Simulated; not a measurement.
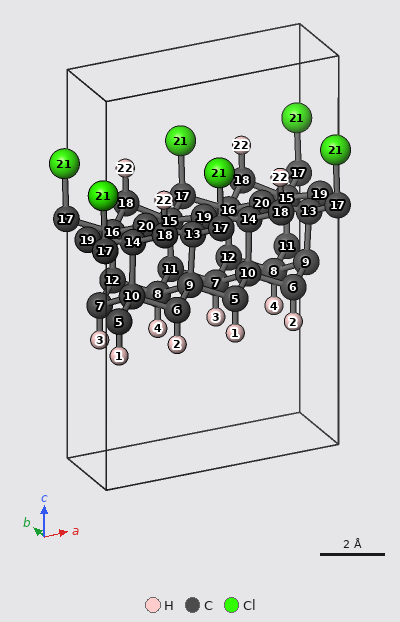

Figure 1. The structure as given in the input (ball-and-stick view of the 2 × 1 repeat of the cell, with the vacuum cut short, seen slightly off an axis; atoms are numbered from 1 in the order of the input). An atom can appear more than once, as a periodic image.

Run report: C16H5Cl, molecular dynamics (part 1 of 4)

System: C16H5Cl (slab, 22 atoms in the cell).
Method: DFT PBE-D3(BJ), scalar-relativistic, plane waves, PAW, PAW set soft_1, no spin polarisation.

One setting was made poor on purpose. The input holds or restrains some coordinates. It belongs to a series of runs on one base structure; here: dynamics from the last frame of the run before. Figures and captions count atoms from 1; the log counts them from 0 in places.

**Input file**
```yaml
accuracy: low
crystal:
  lattice:
    - [5.048742, 0.0, 0.0]
    - [2.524371, 4.372339, 0.0]
    - [0.0, 0.0, 15.676426]
  atoms:
    - { symbol: H, position: [0.1666667, 0.1666667, 0.0637901] }
    - { symbol: H, position: [0.6666667, 0.1666667, 0.0637901] }
    - { symbol: H, position: [0.1666667, 0.6666667, 0.0637901] }
    - { symbol: H, position: [0.6666667, 0.6666667, 0.0637901] }
    - { symbol: C, position: [0.1666667, 0.1666667, 0.1339591] }
    - { symbol: C, position: [0.6666667, 0.1666667, 0.1339591] }
    - { symbol: C, position: [0.1666667, 0.6666667, 0.1339591] }
    - { symbol: C, position: [0.6666667, 0.6666667, 0.1339591] }
    - { symbol: C, position: [-0.1666667, 0.3333333, 0.1668292] }
    - { symbol: C, position: [0.3333333, 0.3333333, 0.1668292] }
    - { symbol: C, position: [-0.1666667, 0.8333333, 0.1668292] }
    - { symbol: C, position: [0.3333333, 0.8333333, 0.1668292] }
    - { symbol: C, position: [-0.14761852, 0.31584119, 0.27007906] }
    - { symbol: C, position: [0.33576573, 0.31541094, 0.27808099] }
    - { symbol: C, position: [-0.17110705, 0.82924296, 0.26555904] }
    - { symbol: C, position: [0.33100496, 0.82727909, 0.26486656] }
    - { symbol: C, position: [-0.01058543, -0.00590312, 0.29764815] }
    - { symbol: C, position: [0.50266909, -0.00911304, 0.30607413] }
    - { symbol: C, position: [0.00263548, 0.48274085, 0.28785494] }
    - { symbol: C, position: [0.50669054, 0.49398887, 0.29167652] }
    - { symbol: Cl, position: [-0.02441223, 1.00389483, 0.41020885] }
    - { symbol: H, position: [-0.51398316, 0.9640068, 0.37976587] }
basis:
  ecutwfc: 420.0
kpoints:
  mp_grid: { grid: [3, 3, 1] }
hamiltonian:
  xc: pbe
  dispersion: d3bj
  pseudopotentials: { kind: paw, paw: { folder: soft_1 } }
scf:
  occupations: { method: fermi_dirac, width: 0.02 }
  lower_state_search: "off"
  max_iter: 79
md:
  timestep: 0.5
  n_steps: 190
  ensemble: nvt_nose_hoover
  temperature: 1800.0
  initial_velocities: maxwell_boltzmann
  seed: 48933
  nose_hoover: { tau: 10.0, chain_length: 1 }
  constraints: [{ sites: [0, 1, 2, 3, 4, 5, 6, 7, 8, 9, 10, 11] }]
```

Run on 1 thread of Arm Neoverse V1, 24 GiB of memory available, shared host.

Launch command:
```bash
dft run input.yaml --threads 1 --pin off --max-ram 3072MiB --backend cpu --events-out ev --progress --plain --runs-dir out
```

**Log**
```
Warning: md: disabling space-group detection — thermal motion breaks the input geometry's symmetry, so no spatial operation reduces the k-mesh or symmetrises the density; time reversal is kept, so that k and −k are solved as one point where they differ and the mesh holds both, and exact exchange and, on two spinor components, a DFT+U term hold to it where the run has them: on two components no moment then forms, and a state that bears one, which a typed moment (crystal.atoms[].spin; refused beside efield: under a hybrid functional) reaches, can lie lower, under hf by electronvolts; crystal.symmetry.detect: false (a key that needs symmetry detection or time reversal refuses this as the deck is read) with time_reversal: false beside it drops time reversal too
Engine: dft, aarch64-unknown-linux-gnu
Pseudopotentials: kind: paw
Pseudopotential: H, paw, valence charge 1, recommended cutoff 420 eV (normal), [file]
Pseudopotential: C, paw, valence charge 4, recommended cutoff 420 eV (normal), [file]
Pseudopotential: Cl, paw, valence charge 7, recommended cutoff 420 eV (normal), [file]
Functional definition: PBE
  parameter kappa = 0.804
  parameter beta = 0.06672455060314922
  exchange = pbe_x(kappa = kappa, mu = beta*pi^2/3)
  correlation = pbe_c(beta = beta)
Crystal: 22 atoms, lattice volume = 346.054 Å³
Basis set: ecut = 420 eV, 6827 PW (Γ), exchange–correlation on 72×72×216 points (8 copies of the dense FFT grid, shifted against one another)
Bands: 60, of which v1, the nominal top of the filled ones, is band 38 counted from 1 (37 counted from 0)
Symmetry: 1 space group operations
k-points: 5 of 9 (time reversal used)
Non-local potential: H, projectors of the file, l = 0: 2, l = 1: 1
Non-local potential: C, projectors of the file, l = 0: 2, l = 1: 2, l = 2: 1
Non-local potential: Cl, projectors of the file, l = 0: 2, l = 1: 2, l = 2: 1
PAW form: soft (Blöchl's): semilocal exchange-correlation on the pseudo side does not see the compensation charge
PAW one-centre angular grid: H, 110 points (default); XC on 64 Gauss nodes
PAW one-centre angular grid: C, 110 points (default); XC on 64 Gauss nodes
PAW one-centre angular grid: Cl, 110 points (default); XC on 64 Gauss nodes
Initial density: superposition of atomic densities (neutral atoms: chi_scale 0, normalization atom)
Initial wavefunctions: pseudopotential atomic-orbital guess
Functional: x = pbe(κ = 0.804, μ = 0.2195149727645171), c = pbe(β = 0.06672455060314922)
SCF iter   1: F=—  HF=-5179.161569 eV  |F-HF|=—  |Δ(HF+E_count)|=         —  Δρ=8.17e-2  dr2=2.34e1  ethr=3.10e-3  ⟨swp⟩=7.8  Hψ=1531  notcnv=0  defer=60
preconditioner: auto → Resta (q_TF=auto, 2.119 Å⁻¹)  ε∞=2.2  [insulator: Δε(μ)=0.501 eV  Ē_g=16.185 eV  σ=0.020 eV  W_gap=1.00  n_scr=52 (ndim 8)  ℏωp=17.4 eV  f_vac=0.511  D(μ)=0.00/eV (n_scr^D=0)  ε∞_Penn≈2.2  vacuum switching on, ρ_ref=1.9e-2 e/Å³]
SCF iter   2: F=—  HF=-5172.532177 eV  |F-HF|=—  |Δ(HF+E_count)|=    6.63e0  Δρ=4.26e-2  dr2=5.57e0  ethr=3.10e-3  ⟨swp⟩=4.0  Hψ=637  notcnv=0  defer=74
SCF iter   3: F=—  HF=-5173.634380 eV  |F-HF|=—  |Δ(HF+E_count)|=    1.10e0  Δρ=4.77e-2  dr2=1.26e1  ethr=3.10e-3  ⟨swp⟩=3.8  Hψ=581  notcnv=0  defer=75
SCF iter   4: F=—  HF=-5171.343277 eV  |F-HF|=—  |Δ(HF+E_count)|=    2.29e0  Δρ=1.06e-2  dr2=3.98e-1  ethr=3.10e-3  ⟨swp⟩=3.2  Hψ=505  notcnv=0  defer=81
SCF iter   5: F=—  HF=-5171.382919 eV  |F-HF|=—  |Δ(HF+E_count)|=   3.96e-2  Δρ=1.14e-2  dr2=7.38e-1  ethr=5.24e-4  ⟨swp⟩=3.6  Hψ=414  notcnv=0  defer=81
SCF iter   6: F=—  HF=-5171.328163 eV  |F-HF|=—  |Δ(HF+E_count)|=   5.48e-2  Δρ=2.58e-3  dr2=2.94e-2  ethr=5.24e-4  ⟨swp⟩=2.2  Hψ=371  notcnv=0  defer=80
SCF iter   7: F=—  HF=-5171.328217 eV  |F-HF|=—  |Δ(HF+E_count)|=   5.33e-5  Δρ=6.69e-4  dr2=8.35e-4  ethr=3.87e-5  ⟨swp⟩=4.0  Hψ=375  notcnv=0  defer=80
SCF iter   8: F=—  HF=-5171.328873 eV  |F-HF|=—  |Δ(HF+E_count)|=   6.56e-4  Δρ=3.37e-4  dr2=5.07e-4  ethr=1.10e-6  ⟨swp⟩=2.0  Hψ=425  notcnv=0  defer=80
SCF iter   9: F=—  HF=-5171.328930 eV  |F-HF|=—  |Δ(HF+E_count)|=   5.72e-5  Δρ=8.39e-5  dr2=2.92e-5  ethr=6.67e-7  ⟨swp⟩=3.0  Hψ=363  notcnv=0  defer=80
SCF iter  10: F=—  HF=-5171.328945 eV  |F-HF|=—  |Δ(HF+E_count)|=   1.46e-5  Δρ=4.09e-5  dr2=7.50e-6  ethr=3.84e-8  ⟨swp⟩=2.8  Hψ=396  notcnv=0  defer=80
SCF iter  11: F=—  HF=-5171.328982 eV  |F-HF|=—  |Δ(HF+E_count)|=   3.77e-5  Δρ=1.99e-5  dr2=1.84e-6  ethr=9.86e-9  ⟨swp⟩=1.2  Hψ=321  notcnv=0  defer=80
SCF iter  12: F=—  HF=-5171.328983 eV  |F-HF|=—  |Δ(HF+E_count)|=   1.60e-7  Δρ=5.14e-6  dr2=1.24e-7  ethr=2.42e-9  ⟨swp⟩=1.8  Hψ=335  notcnv=0  defer=80
SCF iter  13: F=-5171.328983 eV  HF=-5171.328983 eV  |F-HF|=7.63e-10  |Δ(HF+E_count)|=   1.48e-8  Δρ=5.67e-7  dr2=6.87e-10  ethr=2.89e-11  ⟨swp⟩=5.0  Hψ=1024  notcnv=0
SCF 1 converged in 13 iterations: F = -5171.328983 eV  dr2 = 6.87e-10
  greatest PAW one-centre occupation: 0.905 electrons in one spin orbital (limit 2), on the Cl atom at site 20 (counted from 0), in its partial waves of l = 0
md step     0: t =     0.00 fs  T =  1800.0 K  F+E_penalty+E_count = -5171.32898264 eV  E_kin = 2.326680 eV  conserved = -5169.00230266 eV  (13 SCF iters)
Initial density: handed on by an earlier stage of this run
Initial wavefunctions: those handed on with the density
iter 1 solved again at ethr=9.49e-6 eV; its pass at ethr=3.10e-3 eV (dr2=7.21e-3 eV) is discarded
SCF iter   1: F=—  HF=-5171.282571 eV  |F-HF|=—  |Δ(HF+E_count)|=         —  Δρ=1.54e-3  dr2=6.00e-3  ethr=9.49e-6  ⟨swp⟩=8.8  Hψ=1766  notcnv=0  defer=1
preconditioner: auto → LDOS  [insulator: Δε(μ)=0.047 eV  Ē_g=14.960 eV  σ=0.020 eV  W_gap=0.51  n_scr=52 (ndim 8)  ℏωp=17.4 eV  f_vac=0.539  D(μ)=5.53/eV (n_scr^D=38)  ε∞_Penn≈2.4  β→1.0]
SCF iter   2: F=—  HF=-5171.281789 eV  |F-HF|=—  |Δ(HF+E_count)|=   7.82e-4  Δρ=8.69e-4  dr2=3.94e-3  ethr=7.90e-6  ⟨swp⟩=3.2  Hψ=638  notcnv=0  defer=13
SCF iter   3: F=—  HF=-5171.280993 eV  |F-HF|=—  |Δ(HF+E_count)|=   7.96e-4  Δρ=2.47e-4  dr2=3.09e-4  ethr=5.19e-6  ⟨swp⟩=2.6  Hψ=514  notcnv=0  defer=13
SCF iter   4: F=—  HF=-5171.280996 eV  |F-HF|=—  |Δ(HF+E_count)|=   3.14e-6  Δρ=1.26e-4  dr2=9.44e-5  ethr=4.07e-7  ⟨swp⟩=2.0  Hψ=526  notcnv=0  defer=13
SCF iter   5: F=—  HF=-5171.280985 eV  |F-HF|=—  |Δ(HF+E_count)|=   1.05e-5  Δρ=6.24e-5  dr2=2.83e-5  ethr=1.24e-7  ⟨swp⟩=2.6  Hψ=493  notcnv=0  defer=13
SCF iter   6: F=—  HF=-5171.280991 eV  |F-HF|=—  |Δ(HF+E_count)|=   6.19e-6  Δρ=2.74e-5  dr2=5.90e-6  ethr=3.72e-8  ⟨swp⟩=2.6  Hψ=452  notcnv=0  defer=13
SCF iter   7: F=—  HF=-5171.281022 eV  |F-HF|=—  |Δ(HF+E_count)|=   3.02e-5  Δρ=1.35e-5  dr2=1.11e-6  ethr=7.76e-9  ⟨swp⟩=2.8  Hψ=460  notcnv=0  defer=13
SCF iter   8: F=—  HF=-5171.281022 eV  |F-HF|=—  |Δ(HF+E_count)|=   2.65e-7  Δρ=6.42e-6  dr2=2.07e-7  ethr=1.45e-9  ⟨swp⟩=2.4  Hψ=435  notcnv=0  defer=13
SCF iter   9: F=-5171.281022 eV  HF=-5171.281022 eV  |F-HF|=1.46e-8  |Δ(HF+E_count)|=   1.47e-8  Δρ=2.31e-6  dr2=2.14e-8  ethr=2.89e-11  ⟨swp⟩=4.0  Hψ=1205  notcnv=0
SCF 2 converged in 9 iterations: F = -5171.281022 eV  dr2 = 2.14e-8
md step     1: t =     0.50 fs  T =  1762.9 K  F+E_penalty+E_count = -5171.28102183 eV  E_kin = 2.278679 eV  conserved = -5169.00237247 eV  (9 SCF iters, 3 dispersion substeps)
[... from here on the SCF iterations and repeated set-up lines of each step are left out, up to the last step ...]
md step     2: t =     1.00 fs  T =  1719.5 K  F+E_penalty+E_count = -5171.22489822 eV  E_kin = 2.222688 eV  conserved = -5169.00250415 eV  (10 SCF iters, 3 dispersion substeps)
md step     3: t =     1.50 fs  T =  1668.7 K  F+E_penalty+E_count = -5171.15858931 eV  E_kin = 2.156991 eV  conserved = -5169.00264378 eV  (10 SCF iters, 3 dispersion substeps)
md step     4: t =     2.00 fs  T =  1609.1 K  F+E_penalty+E_count = -5171.08009697 eV  E_kin = 2.079950 eV  conserved = -5169.00269719 eV  (11 SCF iters, 3 dispersion substeps)
md step     5: t =     2.50 fs  T =  1540.7 K  F+E_penalty+E_count = -5170.98893811 eV  E_kin = 1.991473 eV  conserved = -5169.00254347 eV  (4 SCF iters, 3 dispersion substeps)
md step     6: t =     3.00 fs  T =  1465.9 K  F+E_penalty+E_count = -5170.88797752 eV  E_kin = 1.894784 eV  conserved = -5169.00208656 eV  (4 SCF iters, 3 dispersion substeps)
md step     7: t =     3.50 fs  T =  1390.7 K  F+E_penalty+E_count = -5170.78477902 eV  E_kin = 1.797662 eV  conserved = -5169.00134422 eV  (4 SCF iters, 3 dispersion substeps)
md step     8: t =     4.00 fs  T =  1324.4 K  F+E_penalty+E_count = -5170.69114972 eV  E_kin = 1.711917 eV  conserved = -5169.00051831 eV  (3 SCF iters, 3 dispersion substeps)
md step     9: t =     4.50 fs  T =  1276.7 K  F+E_penalty+E_count = -5170.61994924 eV  E_kin = 1.650266 eV  conserved = -5168.99994282 eV  (3 SCF iters, 3 dispersion substeps)
md step    10: t =     5.00 fs  T =  1254.5 K  F+E_penalty+E_count = -5170.58005144 eV  E_kin = 1.621530 eV  conserved = -5168.99988198 eV  (9 SCF iters, 3 dispersion substeps)
md step    11: t =     5.50 fs  T =  1258.6 K  F+E_penalty+E_count = -5170.57242183 eV  E_kin = 1.626925 eV  conserved = -5169.00033097 eV  (4 SCF iters, 3 dispersion substeps)
md step    12: t =     6.00 fs  T =  1284.3 K  F+E_penalty+E_count = -5170.59013503 eV  E_kin = 1.660046 eV  conserved = -5169.00102110 eV  (6 SCF iters, 3 dispersion substeps)
md step    13: t =     6.50 fs  T =  1323.3 K  F+E_penalty+E_count = -5170.62226787 eV  E_kin = 1.710488 eV  conserved = -5169.00162725 eV  (4 SCF iters, 3 dispersion substeps)
md step    14: t =     7.00 fs  T =  1368.2 K  F+E_penalty+E_count = -5170.65876740 eV  E_kin = 1.768473 eV  conserved = -5169.00196628 eV  (3 SCF iters, 3 dispersion substeps)
md step    15: t =     7.50 fs  T =  1414.0 K  F+E_penalty+E_count = -5170.69341512 eV  E_kin = 1.827767 eV  conserved = -5169.00203537 eV  (4 SCF iters, 3 dispersion substeps)
md step    16: t =     8.00 fs  T =  1459.1 K  F+E_penalty+E_count = -5170.72412444 eV  E_kin = 1.886090 eV  conserved = -5169.00193702 eV  (4 SCF iters, 3 dispersion substeps)
md step    17: t =     8.50 fs  T =  1503.8 K  F+E_penalty+E_count = -5170.75154675 eV  E_kin = 1.943847 eV  conserved = -5169.00178967 eV  (3 SCF iters, 3 dispersion substeps)
md step    18: t =     9.00 fs  T =  1549.2 K  F+E_penalty+E_count = -5170.77729836 eV  E_kin = 2.002437 eV  conserved = -5169.00167898 eV  (5 SCF iters, 3 dispersion substeps)
md step    19: t =     9.50 fs  T =  1595.9 K  F+E_penalty+E_count = -5170.80258683 eV  E_kin = 2.062885 eV  conserved = -5169.00164868 eV  (3 SCF iters, 3 dispersion substeps)
md step    20: t =    10.00 fs  T =  1644.0 K  F+E_penalty+E_count = -5170.82744168 eV  E_kin = 2.125053 eV  conserved = -5169.00171048 eV  (10 SCF iters, 3 dispersion substeps)
md step    21: t =    10.50 fs  T =  1692.2 K  F+E_penalty+E_count = -5170.85043364 eV  E_kin = 2.187319 eV  conserved = -5169.00185699 eV  (4 SCF iters, 3 dispersion substeps)
md step    22: t =    11.00 fs  T =  1738.0 K  F+E_penalty+E_count = -5170.86870266 eV  E_kin = 2.246567 eV  conserved = -5169.00207397 eV  (3 SCF iters, 3 dispersion substeps)
md step    23: t =    11.50 fs  T =  1778.1 K  F+E_penalty+E_count = -5170.87815067 eV  E_kin = 2.298373 eV  conserved = -5169.00234055 eV  (3 SCF iters, 3 dispersion substeps)
md step    24: t =    12.00 fs  T =  1808.2 K  F+E_penalty+E_count = -5170.87375023 eV  E_kin = 2.337309 eV  conserved = -5169.00262885 eV  (3 SCF iters, 3 dispersion substeps)
md step    25: t =    12.50 fs  T =  1823.8 K  F+E_penalty+E_count = -5170.85000196 eV  E_kin = 2.357432 eV  conserved = -5169.00289790 eV  (4 SCF iters, 3 dispersion substeps)
md step    26: t =    13.00 fs  T =  1820.4 K  F+E_penalty+E_count = -5170.80163362 eV  E_kin = 2.353027 eV  conserved = -5169.00308379 eV  (4 SCF iters, 3 dispersion substeps)
md step    27: t =    13.50 fs  T =  1794.6 K  F+E_penalty+E_count = -5170.72463330 eV  E_kin = 2.319690 eV  conserved = -5169.00310239 eV  (4 SCF iters, 3 dispersion substeps)
md step    28: t =    14.00 fs  T =  1745.1 K  F+E_penalty+E_count = -5170.61758801 eV  E_kin = 2.255702 eV  conserved = -5169.00286940 eV  (4 SCF iters, 3 dispersion substeps)
md step    29: t =    14.50 fs  T =  1673.7 K  F+E_penalty+E_count = -5170.48302358 eV  E_kin = 2.163379 eV  conserved = -5169.00234158 eV  (4 SCF iters, 3 dispersion substeps)
md step    30: t =    15.00 fs  T =  1585.7 K  F+E_penalty+E_count = -5170.32808415 eV  E_kin = 2.049726 eV  conserved = -5169.00157009 eV  (11 SCF iters, 3 dispersion substeps)
md step    31: t =    15.50 fs  T =  1489.8 K  F+E_penalty+E_count = -5170.16375200 eV  E_kin = 1.925654 eV  conserved = -5169.00072323 eV  (4 SCF iters, 3 dispersion substeps)
md step    32: t =    16.00 fs  T =  1395.3 K  F+E_penalty+E_count = -5170.00233468 eV  E_kin = 1.803504 eV  conserved = -5169.00002722 eV  (3 SCF iters, 3 dispersion substeps)
md step    33: t =    16.50 fs  T =  1310.4 K  F+E_penalty+E_count = -5169.85410587 eV  E_kin = 1.693795 eV  conserved = -5168.99963624 eV  (3 SCF iters, 3 dispersion substeps)
md step    34: t =    17.00 fs  T =  1240.0 K  F+E_penalty+E_count = -5169.72491884 eV  E_kin = 1.602876 eV  conserved = -5168.99954086 eV  (4 SCF iters, 3 dispersion substeps)
md step    35: t =    17.50 fs  T =  1185.8 K  F+E_penalty+E_count = -5169.61617858 eV  E_kin = 1.532823 eV  conserved = -5168.99959300 eV  (4 SCF iters, 3 dispersion substeps)
md step    36: t =    18.00 fs  T =  1147.5 K  F+E_penalty+E_count = -5169.52688039 eV  E_kin = 1.483321 eV  conserved = -5168.99962302 eV  (4 SCF iters, 3 dispersion substeps)
md step    37: t =    18.50 fs  T =  1124.9 K  F+E_penalty+E_count = -5169.45609598 eV  E_kin = 1.454059 eV  conserved = -5168.99954314 eV  (5 SCF iters, 3 dispersion substeps)
```

Cost: the PBE-D3(BJ) dynamics run behind this (22 atoms in its input) needed 18 min of wall time on one thread of Arm Neoverse V1. The machine was shared, so the time is rough. The program was a development build.
